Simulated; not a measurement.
## Electronic structure of CH₄F₃GeN (SMILES C[NH][Ge]([F])([F])[F]) in real space

```xyz
10

C     1.5463   -0.1859    1.6520
F    -2.1847    0.9967    0.0908
F    -0.1251    0.7035   -1.6491
F    -0.8712   -1.4644   -0.1984
Ge   -0.6627    0.2328   -0.0860
N     0.3893    0.6074    1.2882
H     2.4922    0.1984    1.2316
H     1.6498   -0.2361    2.7475
H     1.4134   -1.2173    1.2951
H     0.3701    1.5589    1.6366
```

Geometry: PBE0-D4/def2-SVP.

Theory: isolated molecule in a Gaussian basis; Kohn-Sham density functional theory, functional PBE0.

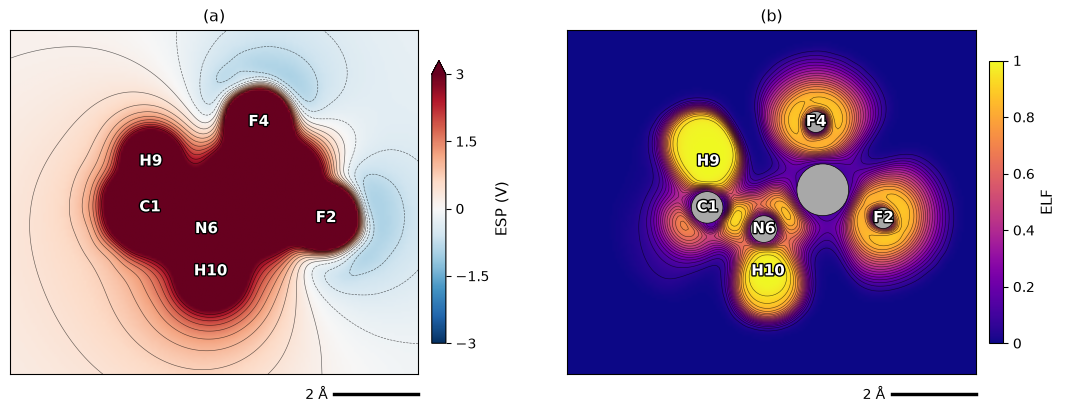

Figure 1. (a) electrostatic potential; (b) ELF on the plane of atoms C1, N6 and H10. Grey discs cover the atomic cores in the ELF map.

### What do the fields say about this system?

- Atoms in the plane: C, F, N and H.
- C–N (1.45 Å): the ELF peaks at about 0.95 between the atoms (a shared electron pair).
- N–H (1.01 Å): the ELF climbs to about 1 towards the hydrogen, as it does in any bond to H: an ordinary covalent bond to hydrogen.
- C–H (1.10 Å): the ELF climbs to about 1 towards the hydrogen: an ordinary covalent bond to hydrogen.
- The ELF also peaks beside F2 and F4, away from the bonds: lone-pair regions.
- In this plane, outside the dense part of the molecule, the potential is most negative (−0.9 V) near F4.

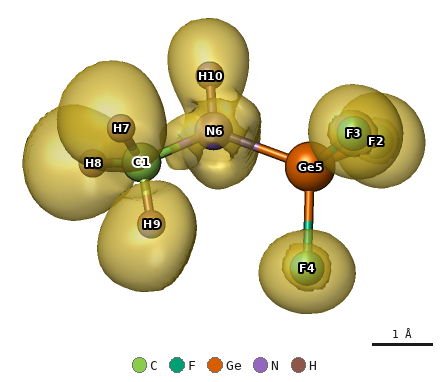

Figure 2. Isosurface of the electron localisation function at 0.75 (yellow), seen at a tilt. Core shells and regions of very low density are left out.

### Where are the electrons localised?

At this value the surface marks out three regions around hydrogen nuclei, three regions wrapped around F (the valence shell of each) and one joined region spread over several atoms (H, N), in which their bonds and any lone pairs are merged. Profiles from the grid: Ge–F (1.71 Å): the ELF peaks at about 0.80 in the valence shell of F, 0.5 Å from its nucleus, and is about 0.25 at the midpoint.

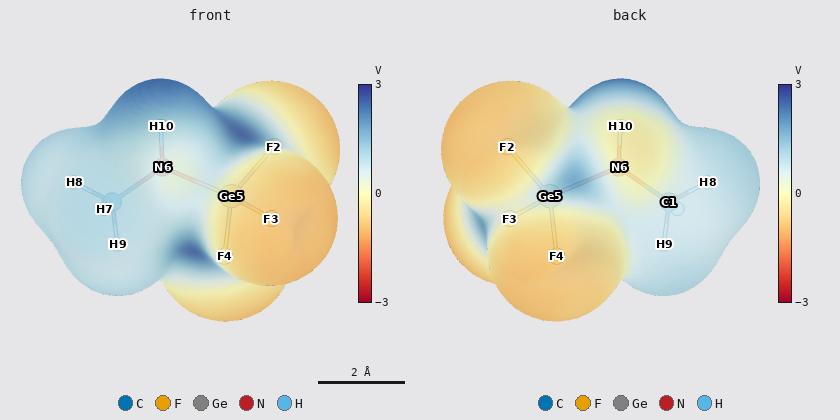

Figure 3. The electrostatic potential painted on the density surface at 0.002 e/bohr³, seen from the front and from behind; red is negative and blue positive.

### Which sites attract a positive test charge, and which a negative one?

A positive charge is drawn to the negative regions and a negative charge to the positive ones. The most negative region (about −1.0 V, or −23 kcal/mol for a unit charge) lies over F3, the most positive (about +2.4 V, or +55 kcal/mol for a unit charge) over Ge5 and H10.

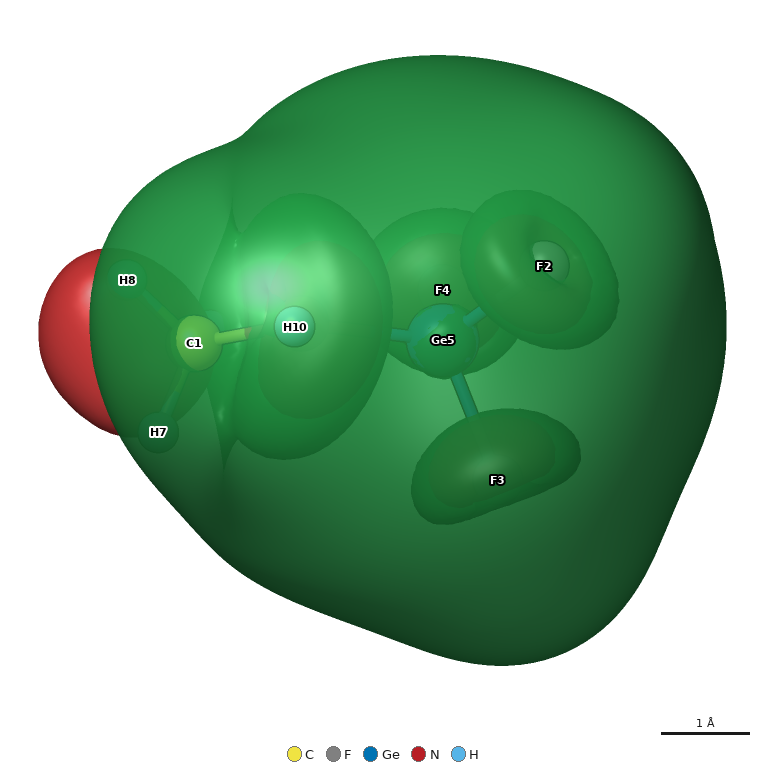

Figure 4. One frontier orbital at ±0.03 Å⁻³ᐟ² (green and red are the two phases), seen from one side.

### Which orbital is it: HOMO or LUMO?

The LUMO, at −0.89 eV. It lies mainly on Ge5 (about 45 %), F3 (about 10 %), N6 (about 10 %), F4 (about 10 %), F2 (about 10 %) and H10 (about 5 %).

The run behind this (10 atoms in its input) took 8.1 s (wall time) on 2 threads of Arm Neoverse V2. Launch command: `dft run input.yaml --threads 2 --pin off --max-ram 5220MiB --events-out events.jsonl --progress --plain --runs-dir runs`. The host was shared with other jobs. The program was a development build.
